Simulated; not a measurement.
Be₁₆H: several calculations on one system

## 1. Relaxation

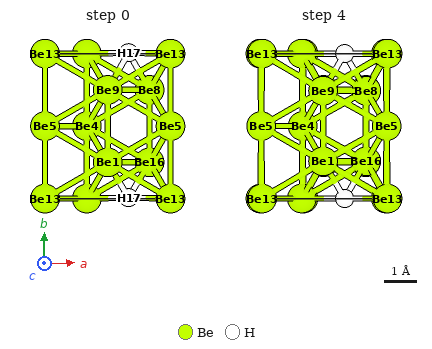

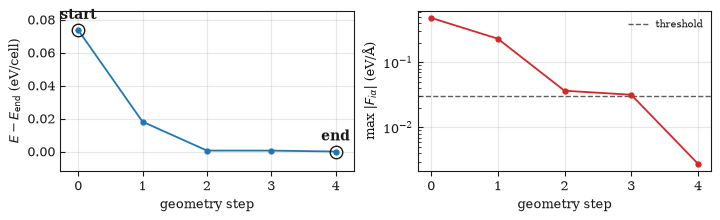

First and last geometry of a relaxation of a defect cell of composition Be₁₆H, with the history of the run. Style: ball-and-stick. Shown: the cell of the calculation, reduced to other axes, along the c axis. Lengths and directions refer to the drawn axes.

It is an interstitial H in hcp Be. The run was meant to prepare an end point of a later path (interstitial hop) calculation, from a guessed geometry; whether the relaxed structure still is that end point isn't judged here.

All numbers below come from an electronic-structure code, DFT PBEsol, scalar-relativistic, plane waves, PAW.

The input:
```yaml
crystal:
  lattice:
    - [-2.29, -3.966396, 0.0]
    - [3.435, -1.983198, 0.0]
    - [0.0, 0.0, 7.17686]
  atoms:
    - { symbol: Be, position: [0.75, 0.5, 0.0] }
    - { symbol: Be, position: [0.5, 0.3333333, 0.25] }
    - { symbol: Be, position: [0.75, 0.5, 0.5] }
    - { symbol: Be, position: [0.5, 0.3333333, 0.75] }
    - { symbol: Be, position: [0.5, 0.0, 0.0] }
    - { symbol: Be, position: [0.25, 0.8333333, 0.25] }
    - { symbol: Be, position: [0.5, 0.0, 0.5] }
    - { symbol: Be, position: [0.25, 0.8333333, 0.75] }
    - { symbol: Be, position: [0.25, 0.5, 0.0] }
    - { symbol: Be, position: [0.0, 0.3333333, 0.25] }
    - { symbol: Be, position: [0.25, 0.5, 0.5] }
    - { symbol: Be, position: [0.0, 0.3333333, 0.75] }
    - { symbol: Be, position: [0.0, 0.0, 0.0] }
    - { symbol: Be, position: [0.75, 0.8333333, 0.25] }
    - { symbol: Be, position: [0.0, 0.0, 0.5] }
    - { symbol: Be, position: [0.75, 0.8333333, 0.75] }
    - { symbol: H, position: [-0.0064938, 0.6656131, 0.8709585] }
basis:
  ecutwfc: 420.0
kpoints:
  mp_grid: { grid: [5, 5, 3] }
hamiltonian:
  xc: pbesol
scf:
  occupations: { method: gaussian, width: 0.15 }
  lower_state_search: "off"
relax:
  f_tol: 0.03
  max_steps: 60
  adjacent_minimum: "off"
```

Run as
```bash
dft run input.yaml --threads 1 --pin off --max-ram 3072MiB --backend cpu --events-out ev --progress --plain --runs-dir out
```

Q: Did the run converge, and what did it change?

A: It converged. Over 4 geometry steps the energy falls by 73.7 meV per cell of the calculation. The largest force component goes from 0.48 to 0.0028 eV/Å. Be16 moves most: 0.046 Å roughly along [1 2 −1]. Largest moves by element: Be 0.046 Å, H 0.039 Å. The lattice vectors keep their values. Among the contacts that change: Be16–H17 1.562 → 1.642 Å, Be1–Be9 2.290 → 2.228 Å, Be12–Be16 2.290 → 2.352 Å, Be1–Be16 2.229 → 2.291 Å. Bond angles that change, for instance: Be1–H17–Be8 177.0° → 180.0°.

| step | E − E(0), meV/atom | largest force component, eV/Å |
| --- | --- | --- |
| 0 | 0.00 | 0.4805 |
| 1 | -3.27 | 0.2301 |
| 2 | -4.30 | 0.0366 |
| 3 | -4.31 | 0.0318 |
| 4 | -4.34 | 0.0028 |

Limits of the set-up: the periodic images lie only 4.0 Å apart, so the values are limited by the cell's size.

## 2. Relaxation

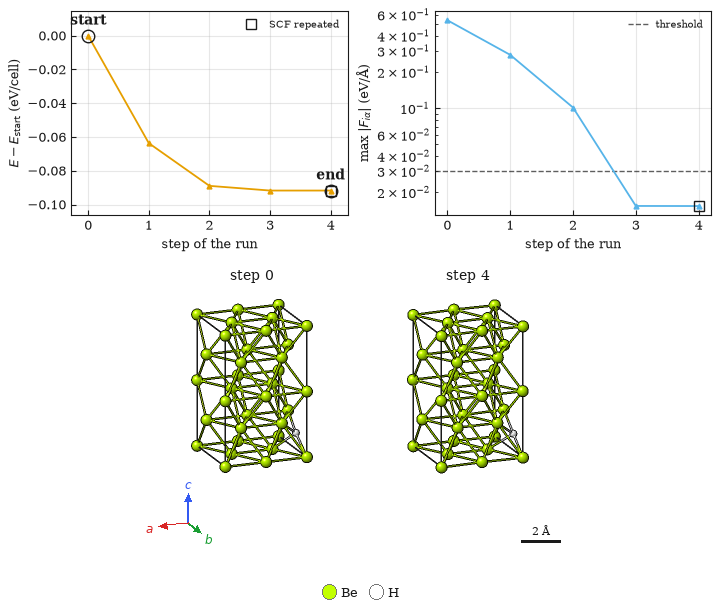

First and last geometry of a relaxation of a defect cell of composition Be$_{16}$H, with the history of the run. A ball-and-stick model of the cell of the calculation, seen from a free direction.

It is an interstitial H in hcp Be. The run was meant to prepare an end point of a later path (interstitial hop) calculation, from a guessed geometry; whether the relaxed structure still is that end point isn't judged here.

Level of theory: DFT PBEsol, scalar-relativistic, plane waves, PAW. Settings: plane-wave cutoff 420 eV; k-point mesh 5 × 5 × 3; occupations gaussian; smearing width 0.15 eV; no spin polarisation; atoms relaxed in a fixed cell; force threshold 0.03 eV/Å; at most 60 steps.

What do the curves and the structures tell?

Answer. It converged. The largest move is that of the H atom, 0.096 Å along [−2 2 −1]. Largest moves by element: H 0.096 Å, Be 0.049 Å. The lattice vectors keep their values. Among the contacts that change: Be–H 1.521 → 1.636 Å, Be–H 1.545 → 1.637 Å, Be–Be 2.229 → 2.293 Å, Be–Be 2.290 → 2.352 Å. Bond angles that change, for instance: Be–H–Be 93.3° → 88.5°. Over 3 accepted moves (4 points after the start) the energy falls by 91.7 meV per cell of the calculation. The largest force component goes from 0.54 to 0.015 eV/Å. 1 step only repeated the SCF at the same geometry. The run took roughly 70 core-seconds on a shared host.

Limits of the set-up: the periodic images lie only 4.0 Å apart, so the values are limited by the cell's size.

## 3. Path

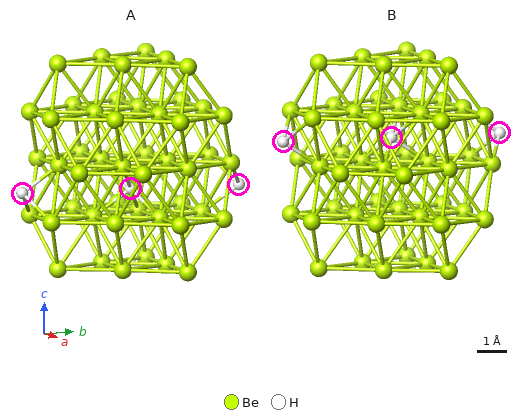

The two relaxed end points of a path for Be with an interstitial H (17 atoms in the cell). The picture is a ball-and-stick view of the atoms within 4.5 Å of the middle of the path, seen slightly off an axis. The moving atom is ringed, with any periodic copies. Bonds to atoms that aren't drawn are left out.

Theory: DFT PBEsol, scalar-relativistic, plane waves, PAW.

The input:
```yaml
crystal:
  lattice:
    - [-2.29, -3.966396, 0.0]
    - [3.435, -1.983198, 0.0]
    - [0.0, 0.0, 7.17686]
  atoms:
    - { symbol: Be, position: [0.74280006, 0.49469954, 0.00298025] }
    - { symbol: Be, position: [0.49962011, 0.3319449, 0.25250091] }
    - { symbol: Be, position: [0.74926147, 0.49825637, 0.50026682] }
    - { symbol: Be, position: [0.49962091, 0.33198456, 0.74918223] }
    - { symbol: Be, position: [0.49961903, 0.00121815, 0.00034777] }
    - { symbol: Be, position: [0.24997883, 0.83493147, 0.24925989] }
    - { symbol: Be, position: [0.49961941, 0.00124871, 0.49702109] }
    - { symbol: Be, position: [0.2564312, 0.8384893, 0.74654149] }
    - { symbol: Be, position: [0.25642555, 0.49468359, 0.00298125] }
    - { symbol: Be, position: [-0.00038269, 0.33746379, 0.25190191] }
    - { symbol: Be, position: [0.24998161, 0.49825062, 0.50026821] }
    - { symbol: Be, position: [-0.00038825, 0.32502513, 0.74669506] }
    - { symbol: Be, position: [-0.00038957, 0.00823174, 0.0028298] }
    - { symbol: Be, position: [0.74925729, 0.834934, 0.24925962] }
    - { symbol: Be, position: [-0.00038333, -0.00427974, 0.49763608] }
    - { symbol: Be, position: [0.74279553, 0.8384853, 0.74654147] }
    - { symbol: H, position: [-0.00036096, 0.66671207, 0.87474467] }
basis:
  ecutwfc: 420.0
kpoints:
  mp_grid: { grid: [5, 5, 3] }
hamiltonian:
  xc: pbesol
scf:
  occupations: { method: gaussian, width: 0.15 }
  lower_state_search: "off"
neb:
  images: 5
  f_tol: 0.05
  initial_path: idpp
  max_iterations: 9
  final_atoms:
    - { symbol: Be, position: [0.74440822, 0.49395505, -0.00280331] }
    - { symbol: Be, position: [0.50103409, 0.33081661, 0.25092922] }
    - { symbol: Be, position: [0.75038885, 0.49724808, 0.4998406] }
    - { symbol: Be, position: [0.50068425, 0.33179356, 0.74768725] }
    - { symbol: Be, position: [0.50094005, 0.0002605, -0.00013586] }
    - { symbol: Be, position: [0.25798167, 0.83791358, 0.25366955] }
    - { symbol: Be, position: [0.50079424, 0.00056184, 0.50307166] }
    - { symbol: Be, position: [0.25114052, 0.83435584, 0.75083781] }
    - { symbol: Be, position: [0.25780538, 0.49330683, -0.00279966] }
    - { symbol: Be, position: [0.00062806, 0.32398165, 0.2534004] }
    - { symbol: Be, position: [0.2511164, 0.49737218, 0.49975399] }
    - { symbol: Be, position: [0.00069047, 0.33679474, 0.74819812] }
    - { symbol: Be, position: [0.00074278, 0.00689622, -0.00268053] }
    - { symbol: Be, position: [0.74435263, 0.83722638, 0.25372904] }
    - { symbol: Be, position: [0.00079021, -0.0053831, 0.50233725] }
    - { symbol: Be, position: [0.75028902, 0.83449128, 0.75075909] }
    - { symbol: H, position: [0.00145046, 0.66465849, 1.12484059] }
  order_check: false
```

Command:
```bash
dft run input.yaml --threads 1 --pin off --max-ram 3072MiB --backend cpu --events-out ev --progress --plain --runs-dir out
```

Question: What barrier does the band find between them, and by what path?

Answer: The two ends have the same energy, and the highest point, image 3, lies 0.51 eV above the start. The H atom travels furthest, 1.79 Å from end to end, along +c, on a straight line. At the highest image its nearest neighbour (Be) is 1.38 Å away, against 1.64 Å at the start, and the surrounding atoms stand up to 0.07 Å off the mean of their end positions. The band is converged.

Energies of the converged images:

```csv
image,path (Å),E (eV)
0,0.00,0.000
1,0.30,0.132
2,0.59,0.388
3,0.89,0.513
4,1.18,0.389
5,1.48,0.134
6,1.77,0.000
```

The geometry at the top of the path:

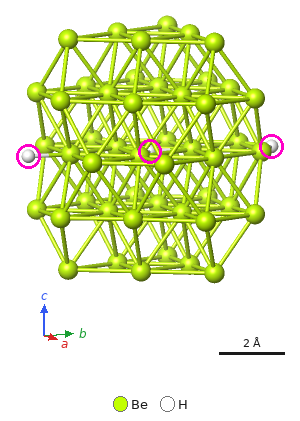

Limits of the set-up: the periodic images lie only 4.0 Å apart, so the values are limited by the cell's size.

The run took roughly 10 core-minutes on a shared host.
